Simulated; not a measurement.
# BiB (model cell, started as layered BN type), mode at Γ of 135.1i cm⁻¹, pattern of space group no. 186: energy from the parent against largest atomic shift, fitted and tested on a withheld row

System: BiB (model cell, started as layered BN type), mode at Γ of 135.1i cm⁻¹, pattern of space group no. 186, 2 B and 2 Bi in the cell. Cell as run: a = 4.162, b = 4.162, c = 5.333 Å, angles 90.0, 90.0, 120.0°, 4 atoms. From the study “BiB (model cell, started as layered BN type): following an unstable mode”.

Method: DFT LDA, scalar-relativistic, plane waves, PAW. Settings shared by all rows: cutoff 420 eV, 12×12×8 k-mesh, Methfessel-Paxton occupations, smearing width 0.2 eV. Each path keeps the symmetry of its pattern, so a lower phase may lie along a pattern not tried. Spin-orbit coupling is left out, which can matter for the heavy elements here. The starting cell was built on a prototype and not taken from a measurement, so the phase need not exist.

The table, with one value held back:

```
largest atomic shift (Å)  energy from the parent (meV/atom)
                       0                               0.00
                    0.04                              -0.29
                    0.08                              -1.18
                    0.14                                  ?
                    0.22                              -7.62
                    0.32                              -4.91
                    0.45                              28.67
```

**Question.** What energy from the parent should the row at largest atomic shift = 0.14 Å hold? Fit a suitable law to the other rows.

**Law.** Measured from the parent, where it is zero, the energy is expanded in even powers of the amplitude, as for a mode whose two signs are alike. In symbols, E = c2 u² + c4 u⁴ + c6 u⁶, with energy from the parent in meV/atom.

**Fit.** Least squares on 5 rows gives c2 = -253.275, c4 = 2054.41 and c6 = -515.732.

```
largest atomic shift (Å)  computed     fit  computed − fit
                    0.04     -0.29  -0.400           0.110
                    0.08     -1.18  -1.537           0.357
                    0.22     -7.62  -7.504          -0.116
                    0.32     -4.91  -4.947           0.037
                    0.45     28.67  28.673          -0.003
```

The quadratic term is negative, so the parent is unstable along this mode; the fit's minimum lies at u = 0.251 Å, 7.93 meV/atom down.

**Prediction.** At largest atomic shift = 0.14 Å the law predicts -4.179 meV/atom. The computed value is -4.00 meV/atom, 0.179 above the prediction. The row lies between fitted rows, so this is an interpolation. The miss is about equal to the rms residual of the fit, 0.176.

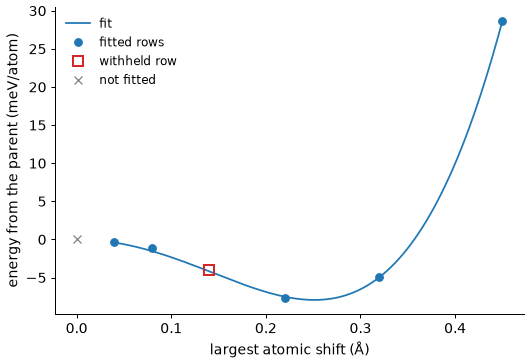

The rows, the fitted law and the withheld row.

Measured cost of this study's runs, whether or not they are used above (LDA, BiB, 4 atoms, cutoff 420 eV), all on 4 threads of Intel Xeon 6975P-C (Granite Rapids), shared host:

| run | k-mesh | q-mesh | runs | wall time |
| --- | --- | --- | --- | --- |
| SCF | 6×6×4 | – | 1 | 0.44 s |
| cell relaxation | 12×12×8 | – | 3 | 2.6 to 11 s each |
| DFPT phonons | 12×12×8 | – | 1 | 33 s |
| DFPT phonons | 12×12×8 | 3×3×2 | 1 | 4.7 min |
| SCF | 12×12×8 | – | 7 | 1.1 to 1.8 s each |

[Logs are printed without paths, hosts, clocks, repeated set-up lines and the standing remarks that a program may print on its own settings, such as how far it seeks lower states.]

[Hosts, paths, dates, database ids (printed as entryN), source tags and the programs' standing remarks are cut or masked in the printed files.]
